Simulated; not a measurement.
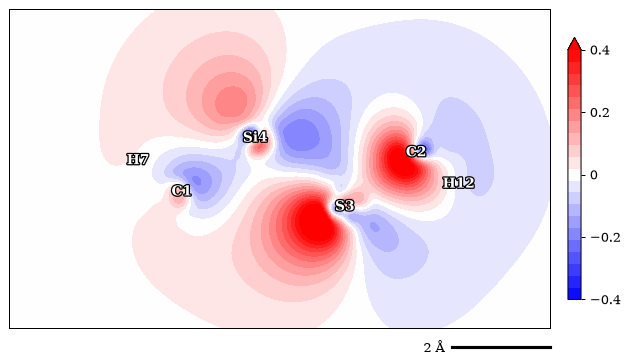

C2H9SSi (SMILES C[SiH2][SH+]C) (charge +1). One frontier orbital on the plane of atoms Si4, C1 and H7 (values in Å⁻³ᐟ²; the overall sign is arbitrary).

Geometry: B3LYP/6-31G*.

These are results of isolated molecule in a Gaussian basis; Kohn-Sham density functional theory, functional PBE0, not measurements.

```xyz
13

C     1.4201   -1.2982   -1.0973
C    -3.1230   -0.4317    0.3714
S    -1.4876    0.1340   -0.2726
Si   -0.3181   -1.8197   -0.6842
H     1.4515   -0.6230   -1.9584
H     1.9261   -0.8258   -0.2491
H     1.9908   -2.1986   -1.3608
H    -1.1478   -2.3294   -1.7932
H    -0.5134   -2.5699    0.5733
H    -0.9113    0.5025    0.8938
H    -2.9974   -1.1858    1.1489
H    -3.6409    0.4501    0.7526
H    -3.6673   -0.8367   -0.4838
```

**Which orbital is it: HOMO or LUMO?**

The LUMO, at −5.46 eV. Its weight (Hirshfeld) is mainly on S3 (about 40 %), Si4 (about 15 %), C2 (about 15 %) and H10 (about 10 %).

Time and hardware: the run behind this (13 atoms in its input) took 18 s on one thread of Arm Neoverse V1. The command was `dft run input.yaml --threads 1 --pin off --max-ram 2610MiB --events-out events.jsonl --progress --plain --runs-dir runs`. The host was shared, and the program was a development build.
